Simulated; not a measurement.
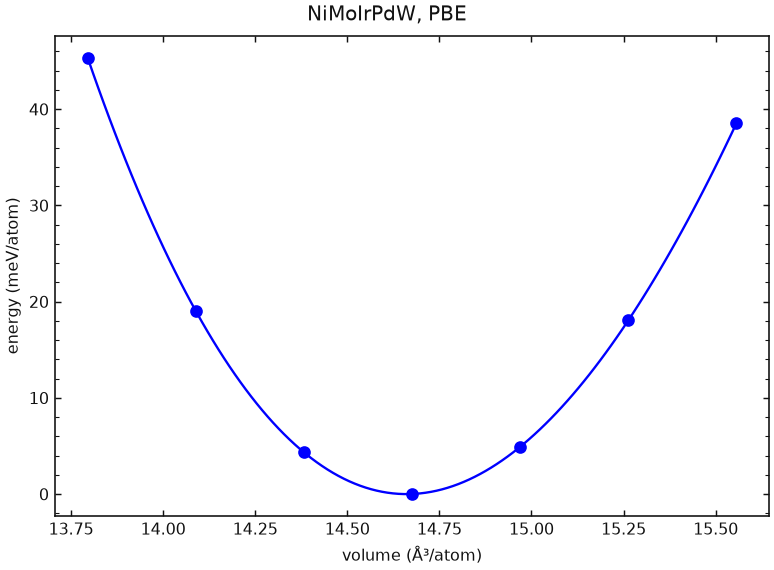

Plotted: energy against volume for NiMoIrPdW, space group Cm (No. 8) (cell built by us, not taken from a database).

Starting cell:
```yaml
crystal:
  lattice:
    - [2.34460, -1.43138, 0.00906]
    - [2.34460, 1.43138, 0.00906]
    - [-2.20600, 0.00000, 10.92374]
  atoms:
    - { symbol: Ni, position: [0.49838, 0.49838, 0.29525] }
    - { symbol: Mo, position: [0.31773, 0.31773, 0.91207] }
    - { symbol: Pd, position: [0.24733, 0.24733, 0.49061] }
    - { symbol: Ir, position: [0.74982, 0.74982, 0.10802] }
    - { symbol: W, position: [0.68673, 0.68673, 0.69406] }
```

Computed with an electronic-structure code: all-electron LAPW DFT, collinear spins; energies at scaled volumes of the given cell, shape and fractions fixed, counted from the fit's minimum, third-order Birch-Murnaghan fit. Level: PBE, collinear spin.

```tsv
setting	value
k mesh	8×8×2
occupations	Fermi–Dirac
smearing width	0.05 eV
potentials	all electron LAPW, scalar relativistic
program settings	basis error eV/atom 0.003
```

From this curve and the settings, what does the calculation give for the pressure at the same points?

The pressure falls from 17.75 GPa at volume 13.79 Å³/atom to −13.01 GPa at 15.56 Å³/atom, and changes sign near 14.66 Å³/atom.

```tsv
volume (Å³/atom)	pressure (GPa)
13.79	17.75
14.09	11.06
14.38	5.08
14.68	-0.25
14.97	-5.00
15.26	-9.24
15.56	-13.01
```

Note: the program warns: seeded moment not kept; shape and atomic fractions are frozen while scaling, which makes layered, chain and framework solids too stiff.

Cost: the PBE equation of state behind this (5 atoms in its input) took 13 min (wall time) on 8 threads of AMD EPYC 7R43 (Zen 3). The host was shared, and the program was a development build.
